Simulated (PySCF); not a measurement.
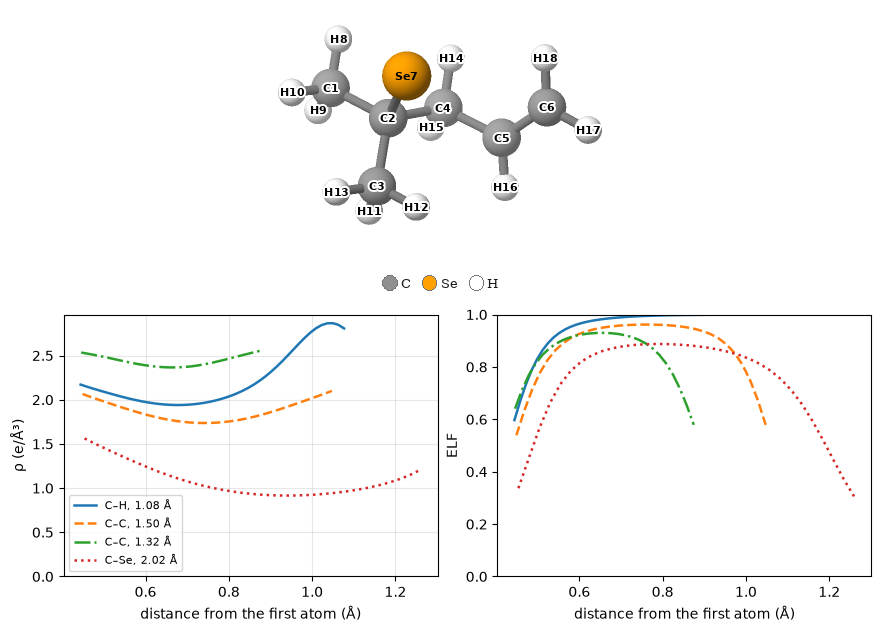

Figure 1: C6H11Se (doublet). Total electron density and ELF along straight lines between neighbouring atoms. The curves leave out the atomic cores. The structure is drawn too.

Geometry: GFN2-xTB.

All numbers below come from UKS B3LYP, def2-TZVP-core on Se, pcH-1 on C H, non-relativistic, mean-field spin-orbit, GIAO in PySCF 2.14.0, density-fitted response routines.

Input

```
{"job": {"kind": "epr", "basis": "pcH-1"}, "charge": 0, "multiplicity": 2}
C     -1.387300     0.638666     1.509051
C     -0.590889    -0.122383     0.456859
C     -1.484361    -0.528833    -0.704784
C      0.613238     0.713833    -0.001230
C      1.429026     0.046715    -1.063415
C      2.576547    -0.563347    -0.830556
Se     0.100086    -1.804997     1.327245
H     -0.752715     0.919524     2.347904
H     -1.804785     1.545861     1.073189
H     -2.207978     0.030231     1.885246
H     -1.835262     0.358710    -1.230505
H     -0.947628    -1.161785    -1.408070
H     -2.350923    -1.078189    -0.340892
H      1.243978     0.920761     0.867111
H      0.228874     1.666091    -0.379560
H      1.018870     0.073208    -2.064208
H      3.134979    -1.049194    -1.612407
H      3.007483    -0.598557     0.157365
```

Run with:

```sh
OMP_NUM_THREADS=1 python probes_run.py task.json out
```

Q: Compare the contacts.

A: C–H (1.08 Å): ρ at the midpoint is about 2 e/Å³; the ELF climbs to about 1 towards the hydrogen, as it does in any bond to H (a covalent bond by its length).
C–C (1.50 Å): ρ at the midpoint is about 1.7 e/Å³; the ELF peaks at about 0.95 between the atoms (a shared electron pair).
C–C (1.32 Å): ρ is about 2.4 e/Å³ halfway; the ELF peaks at about 0.95 between the atoms: a multiple bond.
C–Se (2.02 Å): ρ at the midpoint is about 0.93 e/Å³; the ELF peaks at about 0.90 between the atoms: a shared electron pair.

The PySCF run behind this (18 atoms in its input) took 4.5 min (wall time) on one thread of Arm Neoverse V1, with a peak memory of 1.4 GiB. The host was shared with other jobs, which can slow a run.
